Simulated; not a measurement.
**Run report: SiH3OF3, geometry relaxation**

SiH3OF3, computed with RKS BLYP-D4/def2-SVP.

The input holds or restrains some coordinates. It belongs to a series of runs on one base structure; here: pulled along the bonds that form and break, towards end A.

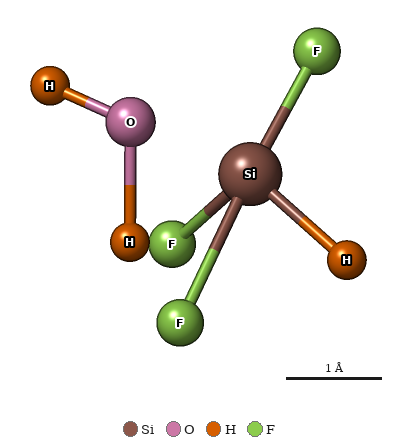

Figure 1. The starting structure (ball-and-stick view, seen at a tilt). Bond lengths as drawn: F–Si 1.59 to 1.89 Å, H–O 1.01 to 1.27 Å and H–Si 1.46 Å.

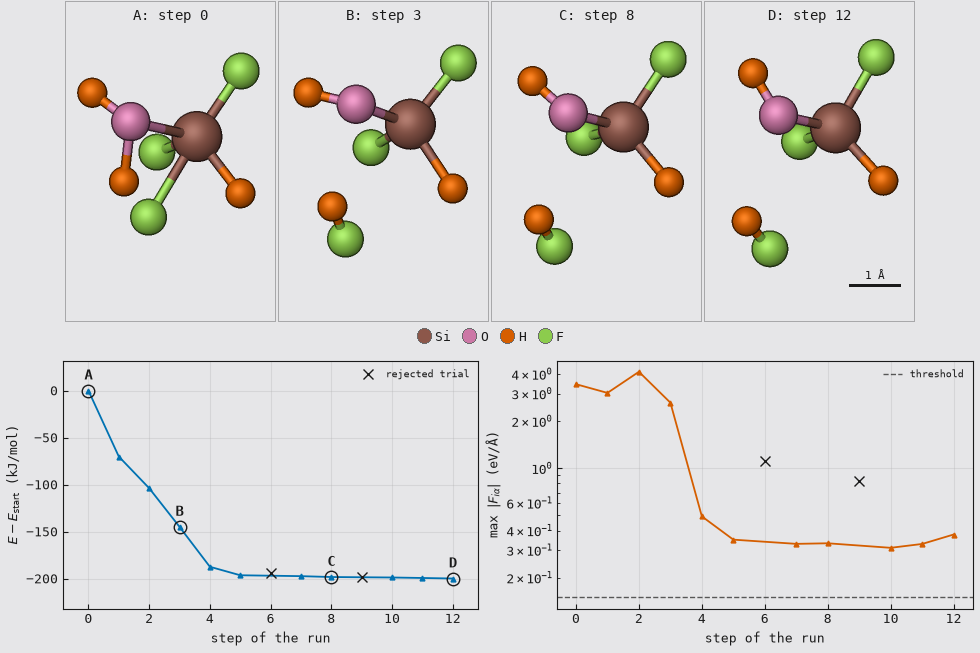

Figure 2. Frames of the restrained relaxation (ball-and-stick view, seen at a tilt) above the curves, on which the letters mark them (the first geometry is step 0 here and step 1 in the log).

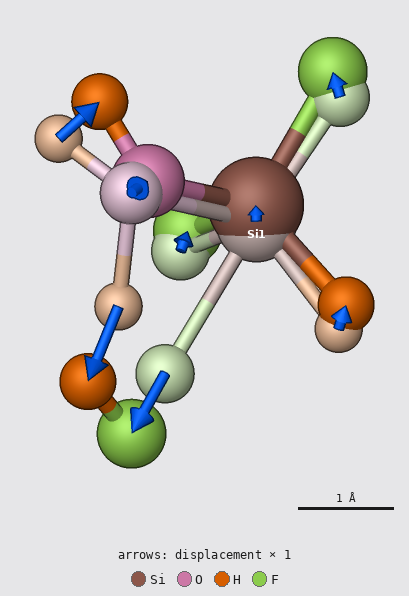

Figure 3. Start (faint) and end (solid) with the displacements as blue arrows, at true length (ball-and-stick view, seen at a tilt). The two geometries are laid on each other by the best rigid fit. After 12 geometry steps the energy has fallen by 199.9 kJ/mol. The largest force component goes from 3.4 to 0.38 eV/Å. The line search rejected the trial steps at points 6, 9 (counted from 0) and went back. The largest move after the best rigid fit is that of H8, 0.86 Å. Largest moves by element: H 0.86 Å, F 0.77 Å, O 0.37 Å, Si 0.17 Å. Distances before and after: O2–H8 1.266 → 2.203 Å, Si1–F7 1.890 → 2.794 Å, Si1–O2 2.030 → 1.676 Å, F7–H8 1.201 → 0.934 Å. New bonds form: F7–H8 (1.20 → 0.93 Å). Bonds break: Si1–F7 (1.89 → 2.79 Å). Among the angles that change: Si1–O2–H3 109.5° → 115.8°, F5–Si1–F6 109.5° → 104.3°, H4–Si1–F6 109.5° → 113.5°. (Atoms are counted from 1 in the order of the input.)

The input that produced these results follows, with the program's output.

### Input
```yaml
crystal:
  periodic: [false, false, false]
  atoms:
    - { symbol: Si, position_ang: [0.0, 0.0, 0.0] }
    - { symbol: O, position_ang: [0.0, 0.0, 2.03] }
    - { symbol: H, position_ang: [-0.9095, -0.2814, 2.3671] }
    - { symbol: H, position_ang: [1.3768, 0.0, -0.4862] }
    - { symbol: F, position_ang: [-0.7489, 1.2974, -0.5295] }
    - { symbol: F, position_ang: [-0.7489, -1.2974, -0.5295] }
    - { symbol: F, position_ang: [0.9864, -1.498, 0.596] }
    - { symbol: H, position_ang: [0.6626, -1.0062, 1.6424] }
basis:
  gaussian: { orbitals: def2-SVP }
hamiltonian:
  xc: blyp
  dispersion: d4
relax:
  f_tol: 0.15
  max_steps: 25
  restrain:
    - { distance: [0, 6], at: 2.79, k: 30.0 }
    - { distance: [7, 1], at: 2.21, k: 30.0 }
    - { distance: [0, 1], at: 1.68, k: 30.0 }
    - { distance: [7, 6], at: 0.92, k: 30.0 }
```

Launched with:
```bash
dft run input.yaml --threads 2 --pin off --max-ram 3072MiB --backend cpu --events-out ev --progress --plain --runs-dir out
```

### Output
```
The last accepted step is kept in [file] (removed where the run ends without a failure and the disk answers)
Engine: dft, aarch64-unknown-linux-gnu
Functional definition: BLYP
  parameter beta = 0.0042
  parameter a = 0.04918
  parameter b = 0.132
  parameter c = 0.2533
  parameter d = 0.349
  exchange = b88_x(beta = beta)
  correlation = lyp_c(a = a, b = b, c = c, d = d)
957 factors; their error is unknown
mean field evaluation 1: about -18106.5432 eV, gradient 7.1e1 eV
mean field evaluation 2: about -18082.1058 eV, gradient 1.4e2 eV
mean field evaluation 4: about -18114.5885 eV, gradient 9.3e0 eV
mean field evaluation 8: about -18114.7335 eV, gradient 1.8e-1 eV
mean field evaluation 16: about -18114.6690 eV, gradient 3.1e-4 eV
mean field -18114.66903035 eV, -665.7018083018 hartree, gradient 2.8e-5 eV, S^2 0.000000; 0 other end points of the search recorded, 0 dependent functions left out
the calculation of the forces begins
reference -18114.66929745 eV, -665.7018181175 hartree; 26, 26 occupied and 63, 63 virtual orbitals, 957 factors
relax step   1: F+E_penalty+E_count = -18114.95106894 eV  Δ(F+E_penalty+E_count) = +0.000e0 eV  max|allowed force component| = 3.444e0 eV/Å  E_restraint = 28.54732215 eV  max|allowed force component, restraints' pulls added| = 2.601e1 eV/Å  Δτ_max = 0.0000 Å  (27 SCF iters, accepted)
  distance Si 0 - F 6 = 1.8900 Å
  distance H 7 - O 1 = 1.2656 Å
  distance Si 0 - O 1 = 2.0300 Å
  distance H 7 - F 6 = 1.2007 Å
these checks for a lower state are left out or cut short: starts, cluster_reference, orbital_swaps, neighbouring_geometries, increment
957 factors; their error is unknown
mean field -18115.39569319 eV, -665.7285126686 hartree, gradient 9.2e-6 eV, S^2 0.000000; 0 other end points of the search recorded, 0 dependent functions left out
[... from here on the field's lines of each further geometry are left out, up to the last ...]
relax step   2: F+E_penalty+E_count = -18115.67828079 eV  Δ(F+E_penalty+E_count) = -7.272e-1 eV  max|allowed force component| = 3.029e0 eV/Å  E_restraint = 13.93352056 eV  max|allowed force component, restraints' pulls added| = 1.849e1 eV/Å  Δτ_max = 0.1949 Å  (35 SCF iters, accepted)
relax step   3: F+E_penalty+E_count = -18116.02703320 eV  Δ(F+E_penalty+E_count) = -3.488e-1 eV  max|allowed force component| = 4.133e0 eV/Å  E_restraint = 4.20551328 eV  max|allowed force component, restraints' pulls added| = 9.955e0 eV/Å  Δτ_max = 0.1947 Å  (34 SCF iters, accepted)
relax step   4: F+E_penalty+E_count = -18116.45342919 eV  Δ(F+E_penalty+E_count) = -4.264e-1 eV  max|allowed force component| = 2.624e0 eV/Å  E_restraint = 0.44160341 eV  max|allowed force component, restraints' pulls added| = 4.572e0 eV/Å  Δτ_max = 0.1934 Å  (34 SCF iters, accepted)
relax step   5: F+E_penalty+E_count = -18116.89348587 eV  Δ(F+E_penalty+E_count) = -4.401e-1 eV  max|allowed force component| = 4.930e-1 eV/Å  E_restraint = 0.00385386 eV  max|allowed force component, restraints' pulls added| = 5.426e-1 eV/Å  Δτ_max = 0.1943 Å  (29 SCF iters, accepted)
relax step   6: F+E_penalty+E_count = -18116.98712054 eV  Δ(F+E_penalty+E_count) = -9.363e-2 eV  max|allowed force component| = 3.502e-1 eV/Å  E_restraint = 0.00496245 eV  max|allowed force component, restraints' pulls added| = 3.391e-1 eV/Å  Δτ_max = 0.2000 Å  (33 SCF iters, accepted)
relax step   7: F+E_penalty+E_count = -18116.96355529 eV  Δ(F+E_penalty+E_count) = +2.357e-2 eV  max|allowed force component| = 1.121e0 eV/Å  E_restraint = 0.00407516 eV  max|allowed force component, restraints' pulls added| = 1.121e0 eV/Å  Δτ_max = 0.1161 Å  (29 SCF iters, rejected (line search))
relax step   8: F+E_penalty+E_count = -18116.99691910 eV  Δ(F+E_penalty+E_count) = -9.799e-3 eV  max|allowed force component| = 3.291e-1 eV/Å  E_restraint = 0.00542836 eV  max|allowed force component, restraints' pulls added| = 1.574e-1 eV/Å  Δτ_max = 0.0566 Å  (28 SCF iters, accepted)
relax step   9: F+E_penalty+E_count = -18117.00654655 eV  Δ(F+E_penalty+E_count) = -9.627e-3 eV  max|allowed force component| = 3.319e-1 eV/Å  E_restraint = 0.00470986 eV  max|allowed force component, restraints' pulls added| = 7.205e-2 eV/Å  Δτ_max = 0.1000 Å  (28 SCF iters, accepted)
relax step  10: F+E_penalty+E_count = -18117.00763877 eV  Δ(F+E_penalty+E_count) = -1.092e-3 eV  max|allowed force component| = 8.266e-1 eV/Å  E_restraint = 0.01354634 eV  max|allowed force component, restraints' pulls added| = 1.062e0 eV/Å  Δτ_max = 0.1457 Å  (31 SCF iters, rejected (line search))
relax step  11: F+E_penalty+E_count = -18117.01169007 eV  Δ(F+E_penalty+E_count) = -5.144e-3 eV  max|allowed force component| = 3.106e-1 eV/Å  E_restraint = 0.00479367 eV  max|allowed force component, restraints' pulls added| = 1.932e-1 eV/Å  Δτ_max = 0.0693 Å  (28 SCF iters, accepted)
relax step  12: F+E_penalty+E_count = -18117.01710186 eV  Δ(F+E_penalty+E_count) = -5.412e-3 eV  max|allowed force component| = 3.287e-1 eV/Å  E_restraint = 0.00842576 eV  max|allowed force component, restraints' pulls added| = 6.166e-1 eV/Å  Δτ_max = 0.0749 Å  (28 SCF iters, accepted)
the calculation of the forces begins
reference -18116.73554283 eV, -665.7777512347 hartree; 26, 26 occupied and 63, 63 virtual orbitals, 957 factors
relax step  13: F+E_penalty+E_count = -18117.02292891 eV  Δ(F+E_penalty+E_count) = -5.827e-3 eV  max|allowed force component| = 3.776e-1 eV/Å  E_restraint = 0.00397591 eV  max|allowed force component, restraints' pulls added| = 1.148e-1 eV/Å  Δτ_max = 0.1124 Å  (27 SCF iters, accepted)
  distance Si 0 - F 6 = 2.7940 Å
  distance H 7 - O 1 = 2.2031 Å
  distance Si 0 - O 1 = 1.6765 Å
  distance H 7 - F 6 = 0.9338 Å
957 factors; their error is unknown
mean field -18116.73527608 eV, -665.7777414317 hartree, gradient 2.6e-5 eV, S^2 0.000000; 1 other end points of the search recorded, 0 dependent functions left out
the calculation of the forces begins
reference -18116.73554283 eV, -665.7777512347 hartree; 26, 26 occupied and 63, 63 virtual orbitals, 957 factors
Total energy: -18117.02319566 eV, -665.7883222812 hartree
Atom 0 at    -0.130292     0.113970     0.041655 Å, force    -0.078895     0.082077     0.065351 eV/Å
Atom 1 at    -0.168786     0.055923     1.716694 Å, force     0.046612    -0.165772    -0.079649 eV/Å
Atom 2 at    -1.039408     0.225723     2.129464 Å, force     0.114849    -0.007377    -0.052284 eV/Å
Atom 3 at     1.250724     0.241733    -0.444088 Å, force    -0.001102    -0.004919     0.005604 eV/Å
Atom 4 at    -0.986095     1.423577    -0.424488 Å, force    -0.011567     0.008324     0.017585 eV/Å
Atom 5 at    -0.932474    -1.142002    -0.605744 Å, force     0.015611    -0.009468    -0.005244 eV/Å
Atom 6 at     1.463105    -2.004845     0.923684 Å, force     0.188263    -0.197113    -0.328985 eV/Å
Atom 7 at     1.161725    -1.699678     1.753122 Å, force    -0.273770     0.294248     0.377622 eV/Å
Dipole moment:    -0.077118     0.100751     0.501862 e Å
```

### Trajectory as extended XYZ (Å, eV, eV/Å), 13 frames, from step=1 to step=13
```
8
Properties=species:S:1:pos:R:3:forces:R:3 step=1 energy=-18114.95107
Si    0.0000    0.0000    0.0000    2.7319  -1.2088   1.0917
O     0.0000    0.0000    2.0300   -1.0144  -0.4772  -1.8164
H    -0.9095   -0.2814    2.3671    1.0560   0.3154  -0.3425
H     1.3768    0.0000   -0.4862    0.2438   1.7991  -0.6700
F    -0.7489    1.2974   -0.5295   -1.1283   0.9838   0.2070
F    -0.7489   -1.2974   -0.5295   -3.4439  -0.1396  -1.5708
F     0.9864   -1.4980    0.5960    1.6840  -1.2355   3.3021
H     0.6626   -1.0062    1.6424   -0.1292  -0.0373  -0.2011
8
Properties=species:S:1:pos:R:3:forces:R:3 step=2 energy=-18115.67828
Si   -0.0403    0.0607    0.0307    2.2539  -2.0340   1.7283
O    -0.0851    0.1199    1.9664   -0.3373  -0.8555  -2.3601
H    -0.9130   -0.2749    2.3665    0.5402   0.4767  -0.5493
H     1.3663    0.0262   -0.4870   -0.4692   1.1607   0.0686
F    -0.7759    1.3309   -0.5324   -1.2536   1.5200  -0.2814
F    -0.7717   -1.2704   -0.5303   -1.6590   0.4882  -0.4404
F     1.0830   -1.6368    0.6930    0.2942  -0.0143   3.0293
H     0.7553   -1.1413    1.5835    0.6308  -0.7419  -1.1949
8
Properties=species:S:1:pos:R:3:forces:R:3 step=3 energy=-18116.02703
Si   -0.1024    0.1498    0.0679    2.8346  -4.1328   1.8619
O    -0.1676    0.2337    1.8901   -0.5789  -1.0383  -1.8530
H    -0.9106   -0.2680    2.3552    0.7602   0.7478  -0.8844
H     1.3476    0.0373   -0.4758   -1.0789   0.9465   0.5873
F    -0.8033    1.3690   -0.5473   -1.9589   2.8895  -1.1633
F    -0.7767   -1.2480   -0.5235   -0.7325   1.2948   0.3429
F     1.1665   -1.7628    0.7825    0.7727  -1.0395   0.3005
H     0.8649   -1.2965    1.5412   -0.0183   0.3320   0.8080
8
Properties=species:S:1:pos:R:3:forces:R:3 step=4 energy=-18116.45343
Si   -0.1413    0.1990    0.0937    1.9708  -2.6237   0.0764
O    -0.2431    0.3062    1.8044   -0.2085  -0.8507  -0.6669
H    -0.8934   -0.2475    2.3171    0.3836   0.5690  -0.6894
H     1.3089    0.0616   -0.4473   -1.0524   0.7978   0.6978
F    -0.8498    1.4387   -0.5760   -0.9657   1.3117  -0.5137
F    -0.7883   -1.2077   -0.5007   -0.5279   1.1049   0.4900
F     1.2665   -1.9157    0.8462    0.7437  -1.1437  -0.7405
H     0.9591   -1.4203    1.5528   -0.3436   0.8348   1.3463
8
Properties=species:S:1:pos:R:3:forces:R:3 step=5 energy=-18116.89349
Si   -0.1384    0.1820    0.0465   -0.2075  -0.4499   0.0035
O    -0.2276    0.2718    1.7143    0.1201  -0.4930   0.2114
H    -0.9087   -0.2212    2.2217    0.0746   0.2644  -0.3735
H     1.2453    0.1590   -0.4009    0.3352   0.2061  -0.0410
F    -0.8662    1.4870   -0.5783   -0.2038   0.1094  -0.0818
F    -0.9157   -1.1451   -0.4954   -0.2028   0.3330   0.0563
F     1.3263   -2.0246    0.9232    0.1541  -0.3190  -0.1572
H     1.1037   -1.4946    1.6593   -0.0699   0.3491   0.3822
8
Properties=species:S:1:pos:R:3:forces:R:3 step=6 energy=-18116.98712
Si   -0.1369    0.1545    0.0186   -0.1170   0.0129   0.1970
O    -0.1691    0.1646    1.6928   -0.1243  -0.3286   0.1808
H    -0.9949   -0.1728    2.1090    0.2941   0.1952  -0.1979
H     1.2514    0.1796   -0.4612    0.0226  -0.0055  -0.0275
F    -0.8827    1.5038   -0.4996   -0.0703   0.0567  -0.1111
F    -1.0318   -1.0824   -0.5408    0.0184   0.0564  -0.0532
F     1.3152   -2.0261    0.9976    0.1534  -0.3372  -0.2352
H     1.2672   -1.5067    1.7739   -0.1769   0.3502   0.2471
8
Properties=species:S:1:pos:R:3:forces:R:3 step=7 energy=-18116.96355 accepted=F
Si   -0.1369    0.1424    0.0699    0.2236   0.2808  -0.6081
O    -0.1613    0.1642    1.7448    1.0488  -0.0479  -0.6697
H    -1.0275   -0.0692    2.0681   -1.1209  -0.2351   0.7035
H     1.2401    0.1797   -0.4514    0.0017  -0.0043   0.1348
F    -0.8948    1.4692   -0.5044   -0.0584  -0.0101   0.1628
F    -1.0096   -1.0919   -0.5285   -0.0413  -0.0388   0.1739
F     1.4007   -2.0192    0.9513    0.1396  -0.3118  -0.3321
H     1.2080   -1.5608    1.7405   -0.1931   0.3672   0.4350
8
Properties=species:S:1:pos:R:3:forces:R:3 step=8 energy=-18116.99692
Si   -0.1352    0.1470    0.0330   -0.0572   0.1427   0.0652
O    -0.1640    0.1551    1.7115    0.0294  -0.2701  -0.1176
H    -1.0196   -0.1232    2.0977    0.0900   0.0950   0.0036
H     1.2511    0.1775   -0.4572   -0.0017  -0.0092   0.0205
F    -0.8887    1.4909   -0.4982   -0.0311   0.0060  -0.0111
F    -1.0304   -1.0831   -0.5393    0.0140   0.0034   0.0058
F     1.3528   -2.0222    0.9775    0.1439  -0.2970  -0.2256
H     1.2524   -1.5278    1.7654   -0.1873   0.3291   0.2594
8
Properties=species:S:1:pos:R:3:forces:R:3 step=9 energy=-18117.00655
Si   -0.1335    0.1403    0.0373   -0.0327   0.1014   0.0449
O    -0.1611    0.1317    1.7143    0.0975  -0.2115  -0.1170
H    -1.0413   -0.0261    2.1080    0.0302   0.0579   0.0267
H     1.2532    0.1920   -0.4491   -0.0096  -0.0015   0.0188
F    -0.9111    1.4741   -0.4867   -0.0359  -0.0039   0.0058
F    -1.0065   -1.1020   -0.5425    0.0013   0.0099  -0.0205
F     1.3969   -2.0139    0.9494    0.1650  -0.2843  -0.2658
H     1.2218   -1.5818    1.7596   -0.2158   0.3319   0.3070
8
Properties=species:S:1:pos:R:3:forces:R:3 step=10 energy=-18117.00764 accepted=F
Si   -0.1320    0.1278    0.0378   -0.0459   0.0531   0.0533
O    -0.1564    0.0908    1.7132   -0.6924  -0.1462   0.3082
H    -1.0629    0.1169    2.1263    0.8266   0.0077  -0.3685
H     1.2544    0.2138   -0.4414   -0.0128   0.0001  -0.0165
F    -0.9466    1.4503   -0.4623   -0.0252  -0.0165   0.0226
F    -0.9763   -1.1253   -0.5628    0.0207   0.0255  -0.0382
F     1.4591   -1.9974    0.9188   -0.0299   0.0165   0.3492
H     1.1792   -1.6625    1.7607   -0.0411   0.0599  -0.3099
8
Properties=species:S:1:pos:R:3:forces:R:3 step=11 energy=-18117.01169
Si   -0.1311    0.1338    0.0380   -0.0865   0.0752   0.0672
O    -0.1596    0.1113    1.7144   -0.0458  -0.1934  -0.0401
H    -1.0522    0.0421    2.1145    0.1932   0.0525  -0.0545
H     1.2558    0.2052   -0.4432   -0.0030  -0.0013   0.0057
F    -0.9317    1.4607   -0.4713   -0.0154  -0.0097   0.0070
F    -0.9877   -1.1131   -0.5569    0.0162   0.0200  -0.0274
F     1.4066   -2.0193    0.9386    0.1687  -0.2537  -0.2588
H     1.2182   -1.6063    1.7560   -0.2274   0.3106   0.3009
8
Properties=species:S:1:pos:R:3:forces:R:3 step=12 energy=-18117.01710
Si   -0.1315    0.1278    0.0380   -0.0433   0.0855   0.0218
O    -0.1523    0.0958    1.7133   -0.2279  -0.1933   0.0625
H    -1.0481    0.1141    2.1197    0.3287   0.0319  -0.1165
H     1.2538    0.2181   -0.4436   -0.0121   0.0070  -0.0174
F    -0.9568    1.4464   -0.4566   -0.0051  -0.0208   0.0214
F    -0.9706   -1.1248   -0.5710    0.0237   0.0153  -0.0063
F     1.4512   -1.9976    0.9271    0.0641  -0.0978   0.0665
H     1.1728   -1.6653    1.7635   -0.1281   0.1723  -0.0321
8
Properties=species:S:1:pos:R:3:forces:R:3 step=13 energy=-18117.02293
Si   -0.1303    0.1140    0.0417   -0.0789   0.0821   0.0654
O    -0.1688    0.0559    1.7167    0.0466  -0.1658  -0.0796
H    -1.0394    0.2257    2.1295    0.1148  -0.0074  -0.0523
H     1.2507    0.2417   -0.4441   -0.0011  -0.0049   0.0056
F    -0.9861    1.4236   -0.4245   -0.0116   0.0083   0.0176
F    -0.9325   -1.1420   -0.6057    0.0156  -0.0095  -0.0052
F     1.4631   -2.0048    0.9237    0.1883  -0.1971  -0.3290
H     1.1617   -1.6997    1.7531   -0.2738   0.2942   0.3776
```

### Results in brief

| quantity | value |
| --- | --- |
| outcome | converged under the restraints of the input |
| total energy | −18117.0232 eV |
| mean-field energy | −18116.7355 eV |
| largest force (length of the vector) at the end, held atoms and coordinates included | 0.551 eV/Å |
| hardware | 2 threads of Arm Neoverse N1, 24 GiB of memory available, shared host |
| wall time | 32 s (CPU time 61 s) |
| peak memory | 0.12 GiB |
